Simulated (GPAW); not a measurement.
# Disilanedithiol between two Pt chains: one junction, four ways to compute it

The conductance of disilanedithiol between two Pt chains at zero bias, for electrons of each energy, on one geometry (GPAW), by PBE and DZP basis; PBE and SZP basis; PBE and SZ basis; revPBE and DZP basis. SZ, SZP and DZP are atomic-orbital bases of growing size. The atoms stand where they were built, without relaxation. Spin–orbit coupling is left out. Both spins are treated alike.

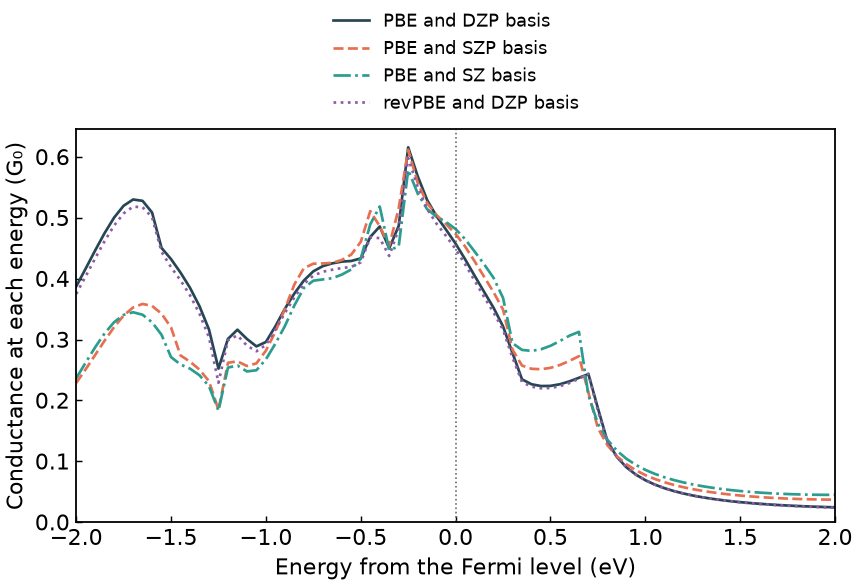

| run | conductance at the Fermi level (G₀ = 2e²/h) |
| --- | --- |
| PBE and DZP basis | 0.457 |
| PBE and SZP basis | 0.473 |
| PBE and SZ basis | 0.481 |
| revPBE and DZP basis | 0.448 |

At the Fermi level the conductances lie within 8 % of each other. The largest difference from the first one anywhere in the window is 0.19 G₀. Peaks and dips narrower than the step between energies can be missed or misdrawn.

Measured cost of this study's runs, whether or not they are used above (GPAW, transmission, SiH2Pt7S, 22 atoms, k-mesh 1×1×2, transverse mesh 1×1), all on 1 thread of Intel Xeon Platinum 8375C at 2.90GHz (Ice Lake), shared host:

| level | basis | wall time |
| --- | --- | --- |
| PBE, LCAO | dzp | 4.7 min |
| PBE, LCAO | szp(dzp) | 3.6 min |
| PBE, LCAO | sz(dzp) | 3.2 min |
| revPBE, LCAO | dzp | 4.6 min |
